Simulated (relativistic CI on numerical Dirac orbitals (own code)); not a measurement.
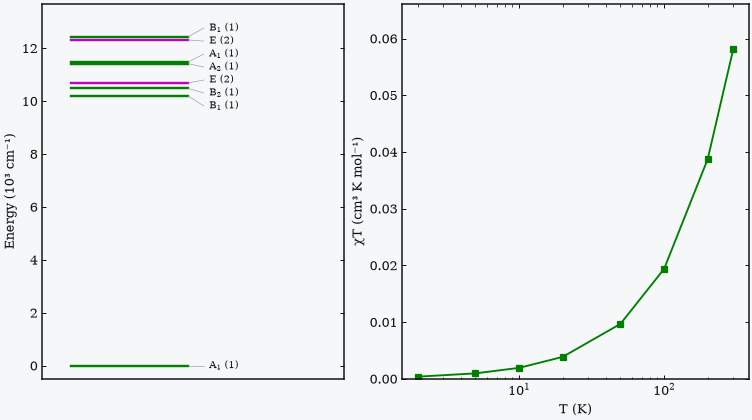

Ni⁴⁺ (3d⁶) in a field of D4h symmetry with 10Dq = 31,400, Ds = 3,000, Dt = 770 cm⁻¹. Labels give the double-group representation and, in brackets, the degeneracy; the lowest 8 of 160 levels are drawn. Method of calculation: relativistic CI on Dirac orbitals, KLI exchange-only orbitals, Breit term, model QED, valence Slater integrals scaled by 0.7. One open-shell configuration in a parametric field without covalency; powder susceptibility by Van Vleck's formula.

### What does the figure show?

The free ion's lowest level is ⁵D₄. The ground level is A₁, a singlet, with total spin S = 0.03 (from expectation values). The next level lies at 10,200 cm⁻¹ (B₁). The field lowers the ground state by 29,200 cm⁻¹ against the free ion. χT is close to 0 cm³ K mol⁻¹ at 2 K, 0.00969 at 50 K and 0.0582 at 300 K, an effective moment of 0.68 μB at room temperature.
